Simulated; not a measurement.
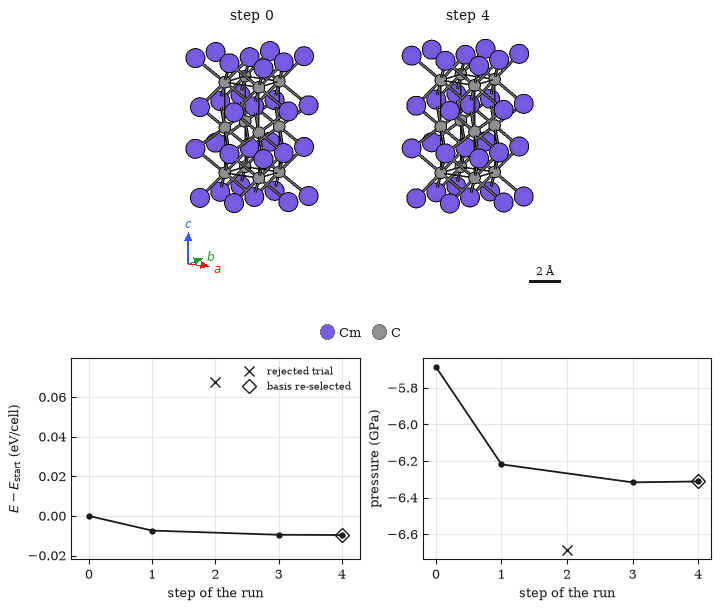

First and last geometry of a relaxation of solid CmC (built on the antiNiAs type) (coarse preliminary run), with the history of the run. A ball-and-stick model of the cell of the calculation, seen slightly off an axis.

Case: volume 17.204 Å^3/atom.

Computed with DFT PBE, scalar-relativistic, plane waves, PAW. (plane-wave cutoff 420 eV; k-point mesh 6 × 6 × 4; occupations gaussian; smearing width 0.05 eV; collinear spin; cell relaxed at fixed volume; force threshold 0.04 eV/Å; at most 40 steps)

Did the run converge, and what did it change?

It converged. No atom moves by more than 0.005 Å relative to the cell. The drawn cell changes at constant volume: a = b 3.628 → 3.590 Å (−1.0 %), c 6.037 → 6.165 Å (+2.1 %). The space group stays P6_3/mmc (No. 194). Over 2 accepted moves (4 points after the start) the energy falls by 9.6 meV per cell of the calculation. All forces vanish by symmetry, so only the cell relaxes. Pressure: −5.69 GPa at the start and −6.31 GPa at the end. The line search rejected the trial step at point 2 of the run. The SCF was repeated once at an unchanged geometry on a basis and grid sized afresh for the cell, which shifted the energy by 0.1 meV per cell of the calculation at most. The run may lie on a higher electronic state than the lowest, so the end point isn't shown to be the ground-state structure. The run took roughly 50 core-seconds on a shared host.
